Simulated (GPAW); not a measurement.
## Work function of CO/Ag(100) at several levels

How far do functional and basis move the work function of CO/Ag(100)?

Program: GPAW 26.7.0. Level of theory: GPAW, PAW setups; slab in vacuum, relaxation, in the first sound run; inputs show where later runs differ. Results are calculated unless marked as measured.

## 1. The starting structure

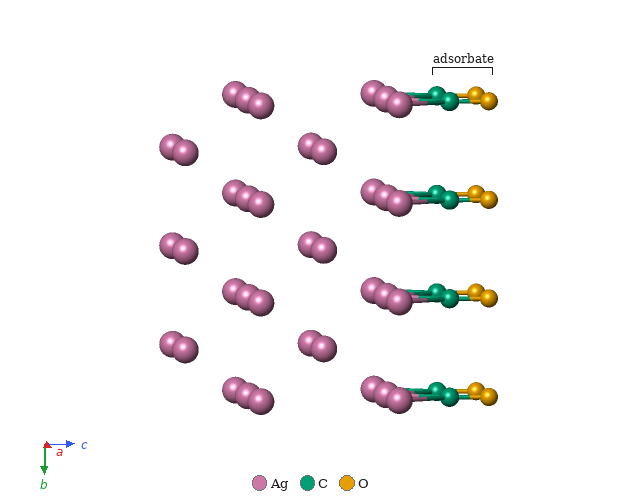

The starting structure, seen from the side, with the c axis across the page (silver pink, carbon teal, oxygen orange). 2×3×1 cells are drawn. Some periodic images of atoms are drawn too.

The cell holds 6 atoms: 4 Ag, 1 C and 1 O. Cell: a = 2.892 Å, b = 2.892 Å, c = 24.966 Å, α = 90.0°, β = 90.0°, γ = 90.0°. Vacuum lies along c.

## 2. Relaxation

The atoms are relaxed first, since the surface dipole, and with it the work function, follows the positions of the outer layers. The lowest 2 atoms are held at bulk positions and keep their forces.

The input, run.py:

```python
import json
import numpy as np
from ase import Atoms
from ase.constraints import FixAtoms
from ase.optimize import BFGS
from gpaw import GPAW, PW

slab = Atoms(
    ['Ag', 'Ag', 'Ag', 'Ag', 'C', 'O'],
    positions=[
        [1.44603, 1.44603, 8.00000],
        [0.00000, 0.00000, 10.04500],
        [1.44603, 1.44603, 12.09000],
        [0.00000, 0.00000, 14.13500],
        [1.44603, 0.00000, 15.80625],
        [1.44603, 0.00000, 16.96625]],
    cell=[[2.89207, 0.0, 0.0], [0.0, 2.89207, 0.0], [0.0, 0.0, 24.96625]],
    pbc=[True, True, False])

slab.calc = GPAW(mode=PW(500), xc='PBE', kpts={'size': (11, 11, 1), 'gamma': True},
                 occupations={'name': 'fermi-dirac', 'width': 0.1}, nbands='160%',
                 convergence={'density': 1e-05}, maxiter=200,
                 poissonsolver={'dipolelayer': 'xy'},
                 symmetry={'tolerance': 1e-3, 'extra_ids': [1, 1, 0, 0, 0, 0]}, txt='slab.txt')
result = {}
slab.set_constraint(FixAtoms([0, 1]))
path = []
opt = BFGS(slab, maxstep=0.2)
opt.attach(lambda: path.append((slab.get_potential_energy(), slab.positions.tolist(), slab.get_forces().tolist())))
result['relaxed'] = bool(opt.run(fmax=0.03, steps=40))
result['path'] = path
energy = slab.get_potential_energy()
fermi = slab.calc.get_fermi_level()
v = slab.calc.get_electrostatic_potential().mean((0, 1)) - fermi
n = slab.calc.get_pseudo_density().mean((0, 1))
L = slab.cell[2, 2]
z = np.arange(len(v)) * L / len(v)
low, high = slab.positions[:, 2].min(), slab.positions[:, 2].max()
below, above = np.interp([low - 5.8, high + 5.8], z, v)
slopes = [np.interp(x, z, np.gradient(v, z)) for x in (low - 5.8, high + 5.8)]
eps = np.array([[slab.calc.get_eigenvalues(k, s) for k in range(len(slab.calc.get_ibz_k_points()))]
                for s in range(slab.calc.get_number_of_spins())]) - fermi
top, bottom = eps[eps < 0].max(), eps[eps > 0].min()
dipole = slab.get_dipole_moment()[2]
print(f'energy {energy:.4f} eV, Fermi level {fermi:.4f} eV, dipole {dipole:.5f} e A')
print(f'potential 5.8 A off the faces, from the Fermi level: lower {below:.4f} eV, upper {above:.4f} eV')
print(f'slope of the potential there: lower {slopes[0]:.5f}, upper {slopes[1]:.5f} eV/A')
print(f'nearest levels on the mesh: {top:.4f} and {bottom:.4f} eV')
print('magnetic moment', round(slab.get_magnetic_moment(), 3))
result.update(energy=energy, fermi=fermi, dipole=dipole, below=below, above=above, slopes=slopes, edges=[top, bottom],
              z=z.tolist(), v=v.tolist(), n=n.tolist(), positions=slab.positions.tolist(),
              forces=slab.get_forces(apply_constraint=False).tolist(), moments=slab.get_magnetic_moments().tolist())
json.dump(result, open('result.json', 'w'))
```

Command:

```
$ OMP_NUM_THREADS=1 OPENBLAS_NUM_THREADS=1 python run.py
```

The program printed:

```text
Step          Energy          fmax
BFGS:    0      -25.172076        0.333842
BFGS:    1      -25.172578        0.519549
BFGS:    2      -25.174562        0.298755
BFGS:    3      -25.180714        0.431348
BFGS:    4      -25.183324        0.391495
BFGS:    5      -25.185500        0.242096
BFGS:    6      -25.187362        0.256007
BFGS:    7      -25.190786        0.363001
BFGS:    8      -25.194838        0.389052
BFGS:    9      -25.202661        0.212428
BFGS:   10      -25.183015        0.745751
BFGS:   11      -25.203067        0.669324
BFGS:   12      -25.205587        0.158062
BFGS:   13      -25.206174        0.301351
BFGS:   14      -25.206720        0.105403
BFGS:   15      -25.206969        0.097329
BFGS:   16      -25.208234        0.211413
BFGS:   17      -25.208511        0.076525
BFGS:   18      -25.208566        0.009668
energy -25.1794 eV, Fermi level 0.4010 eV, dipole -0.05132 e A
potential 5.8 A off the faces, from the Fermi level: lower 4.2981 eV, upper 5.4223 eV
slope of the potential there: lower 0.00038, upper 0.00052 eV/A
nearest levels on the mesh: -0.0239 and 0.0140 eV
magnetic moment 0.0
```

Run time: 84 min. Hardware: 1 thread of Arm Neoverse V1, shared host; peak memory 0.44 GiB.

Relaxation path:

| step | energy less that of the first step (eV) | largest force (eV/Å) |
| --- | --- | --- |
| 1 | 0.0000 | 0.3338 |
| 2 | -0.0005 | 0.5195 |
| 3 | -0.0025 | 0.2988 |
| 4 | -0.0086 | 0.4313 |
| 5 | -0.0112 | 0.3915 |
| 6 | -0.0133 | 0.2421 |
| 7 | -0.0151 | 0.2560 |
| 8 | -0.0184 | 0.3630 |
| 9 | -0.0222 | 0.3891 |
| 10 | -0.0296 | 0.2124 |
| 11 | -0.0085 | 0.7458 |
| 12 | -0.0295 | 0.6693 |
| 13 | -0.0324 | 0.1581 |
| 14 | -0.0328 | 0.3014 |
| 15 | -0.0334 | 0.1054 |
| 16 | -0.0337 | 0.0973 |
| 17 | -0.0352 | 0.2114 |
| 18 | -0.0354 | 0.0765 |
| 19 | -0.0355 | 0.0097 |

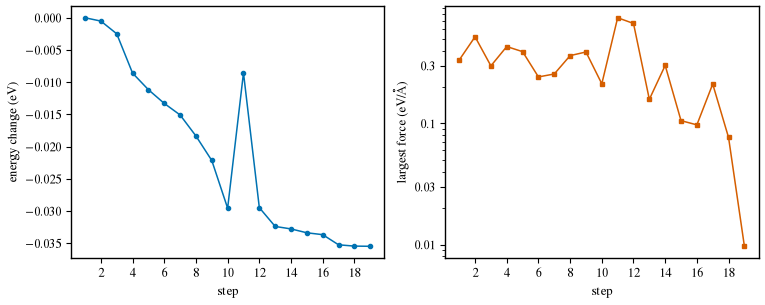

Energy and largest force along the relaxation.

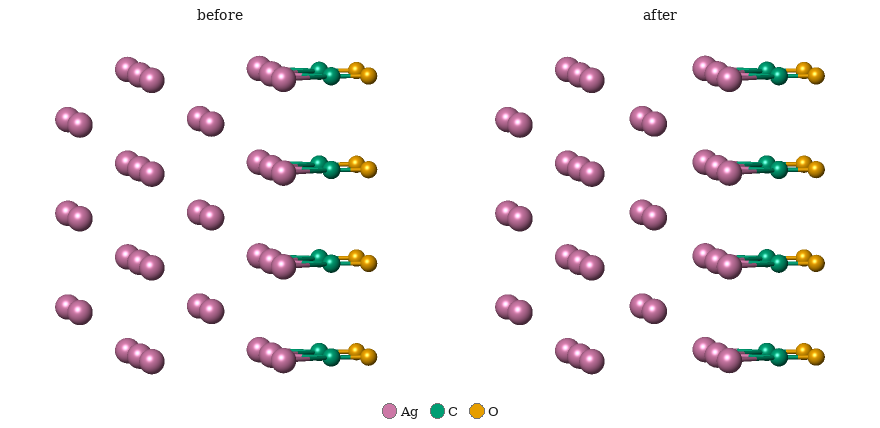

The structure before and after the relaxation, drawn at the same scale.

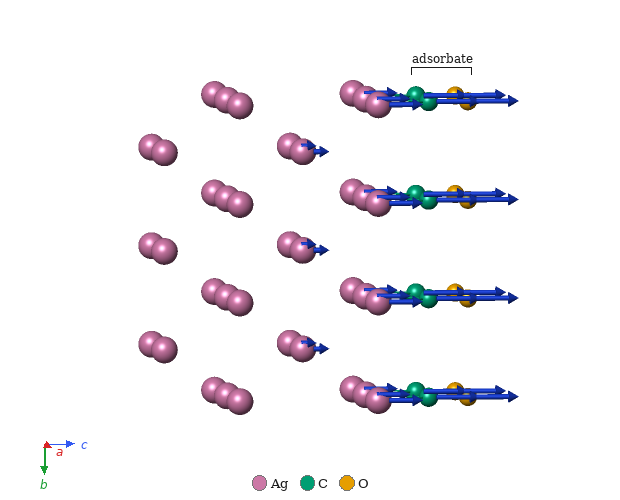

Displacements in the relaxation, exaggerated; the longest in the cell stands for 0.24 Å. 2×3×1 cells are drawn. Some periodic images of atoms are drawn too.

The atoms that moved most (Å):

| atom | dx | dy | dz | length |
| --- | --- | --- | --- | --- |
| C5 | 0.000 | 0.000 | 0.237 | 0.237 |
| O6 | 0.000 | 0.000 | 0.235 | 0.235 |
| Ag4 | 0.000 | 0.000 | 0.183 | 0.183 |
| Ag3 | 0.000 | 0.000 | 0.084 | 0.084 |

The relaxed structure:

```xyz
6
Lattice="2.8921 0.0000 0.0000 0.0000 2.8921 0.0000 0.0000 0.0000 24.9663" Properties=species:S:1:pos:R:3
Ag    1.4460    1.4460    8.0000
Ag    0.0000    0.0000   10.0450
Ag    1.4460    1.4460   12.1741
Ag    0.0000    0.0000   14.3176
C     1.4460    0.0000   16.0436
O     1.4460    0.0000   17.2011
```

This step gave:

| Item | Value |
| --- | --- |
| dipole along the normal | -0.05132 e·Å |
| levels nearest the Fermi level on the mesh | -0.02393, 0.01403 eV from the Fermi level |
| upper work function | 5.422 eV |
| lower work function | 4.298 eV |

The electrostatic potential energy of an electron (without an applied field's), less the Fermi level, planar mean oscillates, so the rows of the table below give means over windows of 2.08 Å about each position, cut where the curve ends. Its maxima inside the range that stand out by 2 % of the span (Å: eV): 9.1: -0.774, 11.1: -0.167, 13.2: -0.175, 15.3: -0.872, 16.6: -1.42. Its minima: 8.0: -17.2, 10.1: -17.4, 12.2: -17.4, 14.3: -18.0, 16.1: -10.5, 17.2: -8.52.

Electrostatic potential energy of an electron (without an applied field's), less the Fermi level, planar mean against z; means over each step:

| z (Å) | electrostatic potential energy of an electron (without an applied field's), less the Fermi level, planar mean (eV) |
| --- | --- |
| 1.04 | 4.35 |
| 3.12 | 4.30 |
| 5.20 | 4.22 |
| 7.28 | -5.01 |
| 9.36 | -8.21 |
| 11.44 | -7.62 |
| 13.52 | -7.71 |
| 15.60 | -5.62 |
| 17.68 | 0.259 |
| 19.76 | 5.41 |
| 21.84 | 5.42 |
| 23.92 | 5.39 |

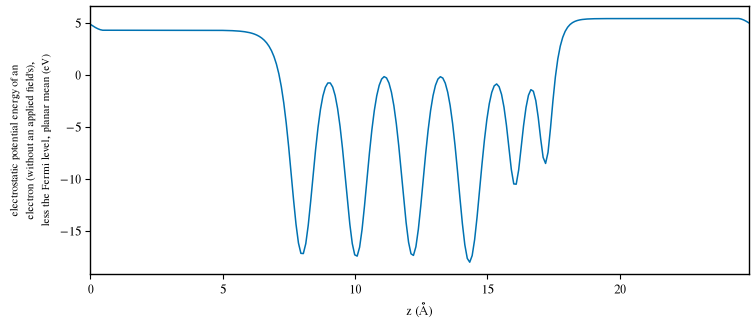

Electrostatic potential energy of an electron (without an applied field's), less the Fermi level, planar mean, plotted against z.

The pseudo valence density, planar mean oscillates, so the rows of the table below give means over windows of 2.13 Å about each position, cut where the curve ends. Its maxima inside the range that stand out by 2 % of the span (Å: e/Å³): 8.0: 2.21, 10.0: 2.20, 12.2: 2.23, 14.2: 2.17, 17.2: 0.796. Its minima: 9.1: 0.267, 11.1: 0.234, 13.3: 0.237, 15.3: 0.292.

The pseudo valence density, planar mean by z; means over each step:

```csv
z (Å),"pseudo valence density, planar mean (e/Å³)"
3.19,1.9e-5
5.32,0.00424
7.46,0.851
9.58,0.976
11.71,0.957
13.84,0.947
15.97,0.409
18.11,0.233
20.23,9.6e-5
```

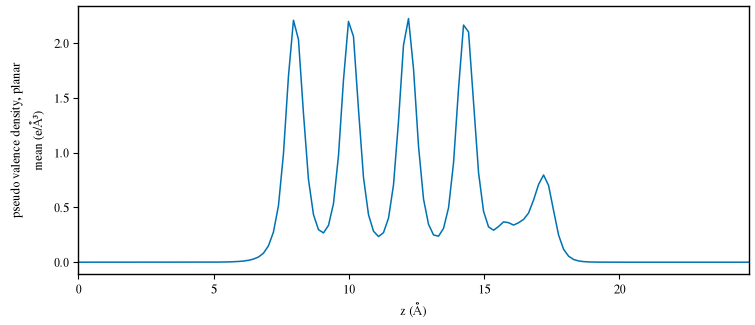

Pseudo valence density, planar mean against z.

The relaxation lowered the energy of the cell by 0.0355 eV (energies extrapolated to zero smearing; the optimiser's log prints free energies). The largest force left on a free atom is 0.0097 eV/Å.

## 3. The slab's potential

The work function is the vacuum plateau of the electrostatic potential less the Fermi level; a dipole layer lets the two faces have plateaus of their own.

This step: GPAW, PAW setups; slab in vacuum (GPAW 26.7.0).

Edit run.py of step 2 so:

```diff
@@ -3,4 +3,2 @@
 from ase import Atoms
-from ase.constraints import FixAtoms
-from ase.optimize import BFGS
 from gpaw import GPAW, PW
@@ -12,6 +10,6 @@
         [0.00000, 0.00000, 10.04500],
-        [1.44603, 1.44603, 12.09000],
-        [0.00000, 0.00000, 14.13500],
-        [1.44603, 0.00000, 15.80625],
-        [1.44603, 0.00000, 16.96625]],
+        [1.44603, 1.44603, 12.17409],
+        [-0.00000, 0.00000, 14.31758],
+        [1.44603, 0.00000, 16.04359],
+        [1.44603, -0.00000, 17.20107]],
     cell=[[2.89207, 0.0, 0.0], [0.0, 2.89207, 0.0], [0.0, 0.0, 24.96625]],
@@ -23,10 +21,4 @@
                  poissonsolver={'dipolelayer': 'xy'},
-                 symmetry={'tolerance': 1e-3, 'extra_ids': [1, 1, 0, 0, 0, 0]}, txt='slab.txt')
+                 symmetry={'tolerance': 1e-3}, txt='slab.txt')
 result = {}
-slab.set_constraint(FixAtoms([0, 1]))
-path = []
-opt = BFGS(slab, maxstep=0.2)
-opt.attach(lambda: path.append((slab.get_potential_energy(), slab.positions.tolist(), slab.get_forces().tolist())))
-result['relaxed'] = bool(opt.run(fmax=0.03, steps=40))
-result['path'] = path
 energy = slab.get_potential_energy()
```

The program printed:

```text
energy -25.1794 eV, Fermi level 0.4008 eV, dipole -0.05142 e A
potential 5.8 A off the faces, from the Fermi level: lower 4.2985 eV, upper 5.4227 eV
slope of the potential there: lower 0.00034, upper 0.00056 eV/A
nearest levels on the mesh: -0.0238 and 0.0138 eV
magnetic moment 0.0
```

Run time: 13 min. Hardware: 1 thread; peak memory 0.44 GiB.

This step gave:

* dipole along the normal: -0.05142 e·Å
* levels nearest the Fermi level on the mesh: -0.02383, 0.01381 eV from the Fermi level
* upper work function: 5.423 eV
* lower work function: 4.299 eV

The electrostatic potential energy of an electron (without an applied field's), less the Fermi level, planar mean oscillates, so the rows of the table below give means over windows of 2.08 Å about each position, cut where the curve ends. Its maxima inside the range that stand out by 2 % of the span (Å: eV): 9.1: -0.774, 11.1: -0.167, 13.2: -0.175, 15.3: -0.872, 16.6: -1.42. Its minima: 8.0: -17.2, 10.1: -17.4, 12.2: -17.4, 14.3: -18.0, 16.1: -10.5, 17.2: -8.52.

Electrostatic potential energy of an electron (without an applied field's), less the Fermi level, planar mean against z; means over each step:

```
z (Å)  electrostatic potential energy of an electron (without an applied field's), less the Fermi level, planar mean (eV)
 1.04                                                                                                                4.35
 3.12                                                                                                                4.30
 5.20                                                                                                                4.22
 7.28                                                                                                               -5.01
 9.36                                                                                                               -8.21
11.44                                                                                                               -7.62
13.52                                                                                                               -7.71
15.60                                                                                                               -5.62
17.68                                                                                                               0.258
19.76                                                                                                                5.41
21.84                                                                                                                5.42
23.92                                                                                                                5.39
```

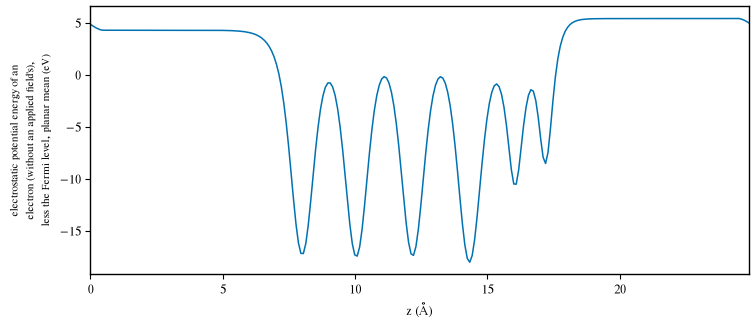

Electrostatic potential energy of an electron (without an applied field's), less the Fermi level, planar mean, plotted against z.

The pseudo valence density, planar mean oscillates, so the rows of the table below give means over windows of 2.13 Å about each position, cut where the curve ends. Its maxima inside the range that stand out by 2 % of the span (Å: e/Å³): 8.0: 2.21, 10.0: 2.20, 12.2: 2.23, 14.2: 2.17, 17.2: 0.796. Its minima: 9.1: 0.267, 11.1: 0.234, 13.3: 0.237, 15.3: 0.292.

The pseudo valence density, planar mean by z; means over each step:

| z (Å) | pseudo valence density, planar mean (e/Å³) |
| --- | --- |
| 3.19 | 1.9e-5 |
| 5.32 | 0.00424 |
| 7.46 | 0.851 |
| 9.58 | 0.976 |
| 11.71 | 0.957 |
| 13.84 | 0.947 |
| 15.97 | 0.409 |
| 18.11 | 0.233 |
| 20.23 | 9.7e-5 |

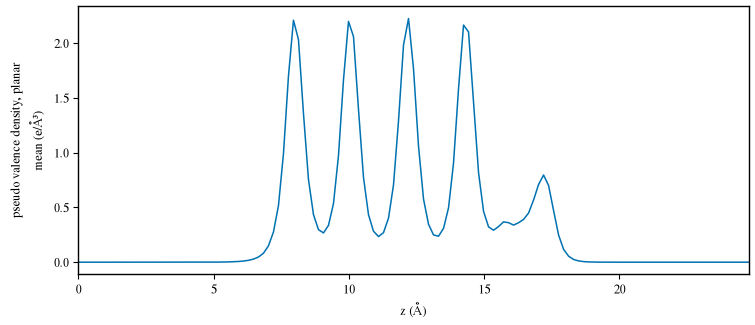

Pseudo valence density, planar mean against z.

Force by atom:

```
atom  x (eV/Å)  y (eV/Å)  z (eV/Å)    size
 Ag1    0.0000    0.0000   -0.0814  0.0814
 Ag2    0.0000    0.0000    0.0788  0.0788
 Ag3    0.0000    0.0000   -0.0103  0.0103
 Ag4    0.0000    0.0000    0.0065  0.0065
  C5    0.0000    0.0000   -0.0006  0.0006
  O6    0.0000    0.0000    0.0064  0.0064
```

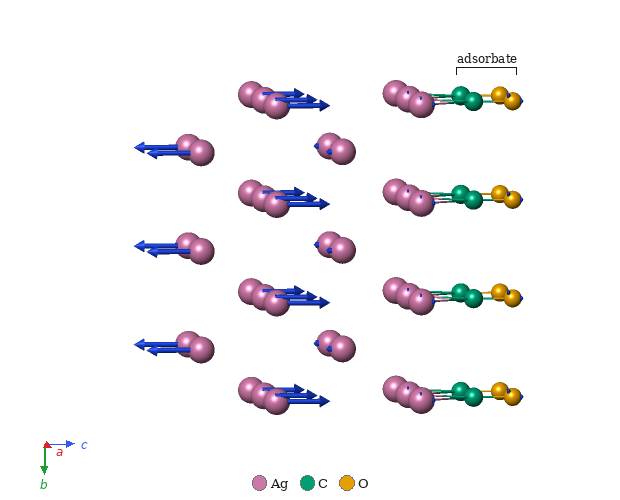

Force as arrows, the longest 0.0814 eV/Å. 2×3×1 cells are drawn. Some periodic images of atoms are drawn too.

The potential is flat to 5.6e-4 eV/Å where it is read, so the vacuum is wide enough.

## 4. Self-consistent run: xc = "RPBE"

The same geometry under RPBE, to see how far the functional moves the levels against the vacuum.

Edit run.py of step 3 so:

```diff
@@ -17,3 +17,3 @@
 
-slab.calc = GPAW(mode=PW(500), xc='PBE', kpts={'size': (11, 11, 1), 'gamma': True},
+slab.calc = GPAW(mode=PW(500), xc='RPBE', kpts={'size': (11, 11, 1), 'gamma': True},
                  occupations={'name': 'fermi-dirac', 'width': 0.1}, nbands='160%',
```

The program printed:

```text
energy -22.5684 eV, Fermi level 0.5629 eV, dipole -0.05407 e A
potential 5.8 A off the faces, from the Fermi level: lower 4.0984 eV, upper 5.2796 eV
slope of the potential there: lower 0.00039, upper 0.00050 eV/A
nearest levels on the mesh: -0.0255 and 0.0127 eV
magnetic moment 0.0
```

It took 9.1 min on 1 thread; peak memory 0.44 GiB.

This step gave:

| Item | Value |
| --- | --- |
| dipole along the normal | -0.05407 e·Å |
| levels nearest the Fermi level on the mesh | -0.02548, 0.01271 eV from the Fermi level |
| upper work function | 5.280 eV |
| lower work function | 4.098 eV |

The electrostatic potential energy of an electron (without an applied field's), less the Fermi level, planar mean oscillates, so the rows of the table below give means over windows of 2.08 Å about each position, cut where the curve ends. Its maxima inside the range that stand out by 2 % of the span (Å: eV): 9.1: -0.951, 11.1: -0.341, 13.2: -0.342, 15.3: -1.03, 16.6: -1.57. Its minima: 8.0: -17.3, 10.1: -17.6, 12.2: -17.5, 14.3: -18.1, 16.1: -10.7, 17.2: -8.67.

Electrostatic potential energy of an electron (without an applied field's), less the Fermi level, planar mean against z; means over each step:

```
z (Å)  electrostatic potential energy of an electron (without an applied field's), less the Fermi level, planar mean (eV)
 1.04                                                                                                                4.15
 3.12                                                                                                                4.10
 5.20                                                                                                                4.01
 7.28                                                                                                               -5.18
 9.36                                                                                                               -8.36
11.44                                                                                                               -7.76
13.52                                                                                                               -7.85
15.60                                                                                                               -5.77
17.68                                                                                                               0.112
19.76                                                                                                                5.27
21.84                                                                                                                5.28
23.92                                                                                                                5.25
```

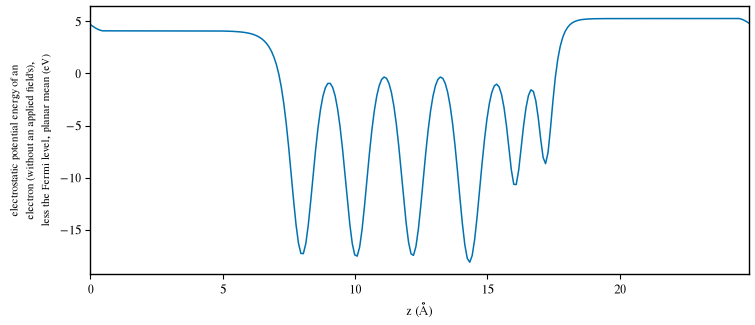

Electrostatic potential energy of an electron (without an applied field's), less the Fermi level, planar mean against z.

The pseudo valence density, planar mean oscillates, so the rows of the table below give means over windows of 2.13 Å about each position, cut where the curve ends. Its maxima inside the range that stand out by 2 % of the span (Å: e/Å³): 8.0: 2.21, 10.0: 2.20, 12.2: 2.23, 14.2: 2.17, 17.2: 0.796. Its minima: 9.1: 0.266, 11.1: 0.233, 13.3: 0.237, 15.3: 0.292.

The pseudo valence density, planar mean by z; means over each step:

```csv
z (Å),"pseudo valence density, planar mean (e/Å³)"
3.19,2.3e-5
5.32,0.00422
7.46,0.852
9.58,0.976
11.71,0.957
13.84,0.947
15.97,0.409
18.11,0.233
20.23,1.0e-4
```

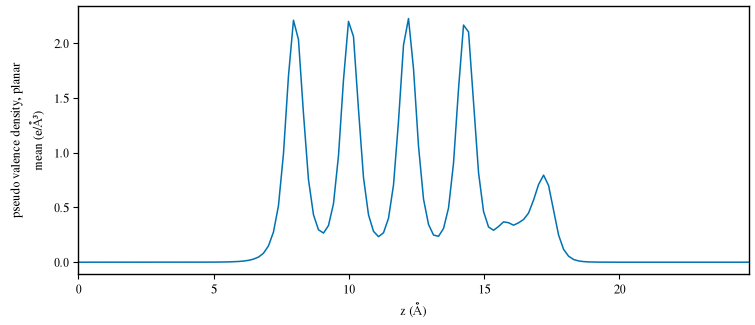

Pseudo valence density, planar mean against z.

Force by atom:

```csv
atom,x (eV/Å),y (eV/Å),z (eV/Å),size
Ag1,0.000,0.000,-0.300,0.300
Ag2,0.000,0.000,0.095,0.095
Ag3,0.000,0.000,-0.005,0.005
Ag4,0.000,0.000,-0.044,0.044
C5,0.000,0.000,-0.167,0.167
O6,0.000,0.000,0.426,0.426
```

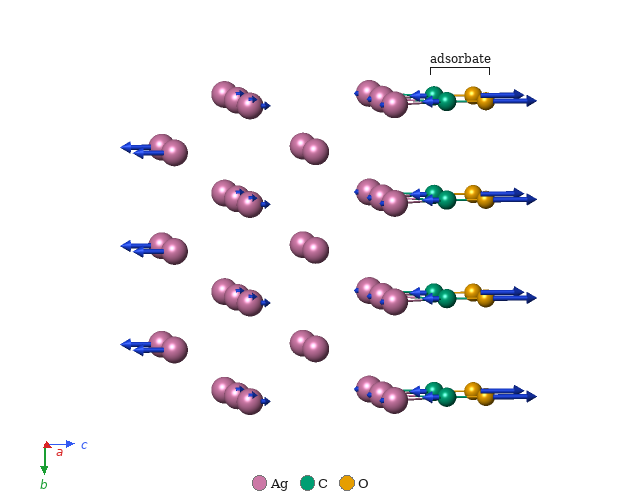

Force as arrows, the longest 0.426 eV/Å. 2×3×1 cells are drawn. Some periodic images of atoms are drawn too.

The upper face's work function is 5.280 eV, against 5.423 eV in the first plane-wave PBE run at this geometry.

(Continued in part 2 of 2.)

[Logs are printed without paths, hosts, clocks, repeated set-up lines and the standing remarks that a program may print on its own settings, such as how far it seeks lower states.]

[Hosts, paths, dates, database ids (printed as entryN), source tags and the programs' standing remarks are cut or masked in the printed files.]
